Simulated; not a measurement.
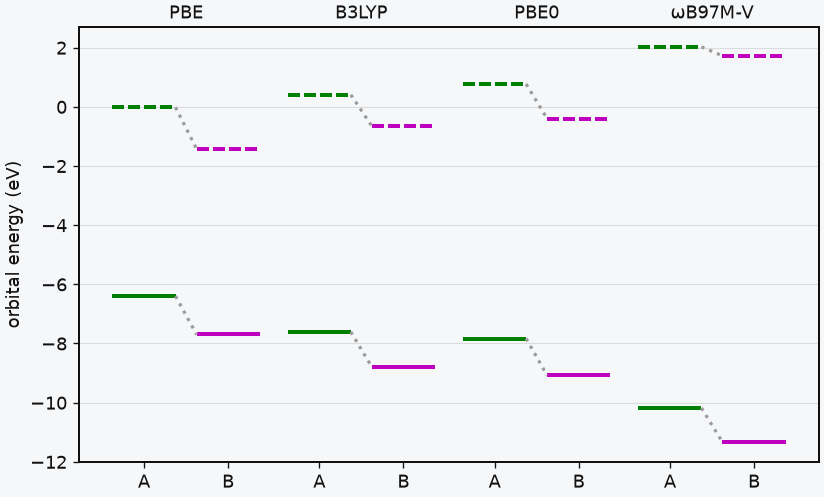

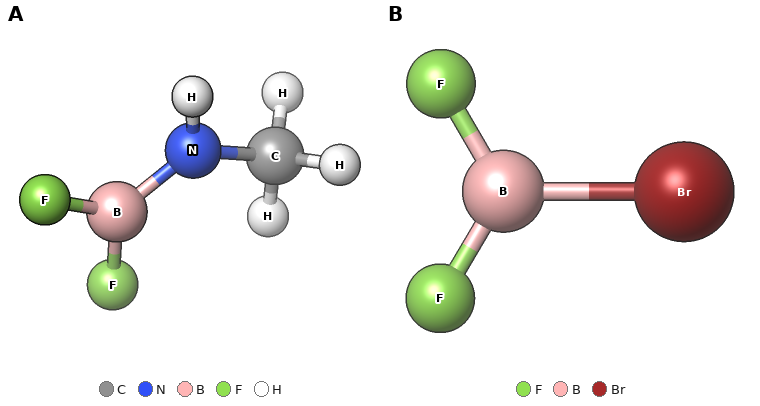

One change: A, CH₄BF₂N (SMILES CNB(F)F), becomes B, BBrF₂ (SMILES FB(F)Br). CH₄N (bound through N) on B is replaced by Br. HOMO (solid) and LUMO (dashed) computed in def2-TZVPP at PBE0-D4/def2-TZVP geometries, both minima by their frequencies, gas phase. Empty levels above zero depend strongly on the basis.

Q: What does the change do to HOMO and LUMO?

A: PBE: the HOMO falls by 1.30 eV, the LUMO falls by 1.41 eV, and the separation goes from 6.38 to 6.27 eV. B3LYP: the HOMO falls by 1.19 eV, the LUMO falls by 1.06 eV, and the separation goes from 8.02 to 8.14 eV. PBE0: the HOMO falls by 1.25 eV, the LUMO falls by 1.17 eV, and the separation goes from 8.61 to 8.68 eV. ωB97M-V: the HOMO falls by 1.16 eV, the LUMO falls by 0.30 eV, and the separation goes from 12.20 to 13.06 eV.

Q: Do the functionals agree on the effect?

A: They agree on the direction for both levels; the HOMO shift lies between −1.30 and −1.16 eV and the LUMO shift between −1.41 and −0.30 eV, while the separations themselves differ by up to 6.8 eV between functionals.

Note: one conformer of each flexible molecule.
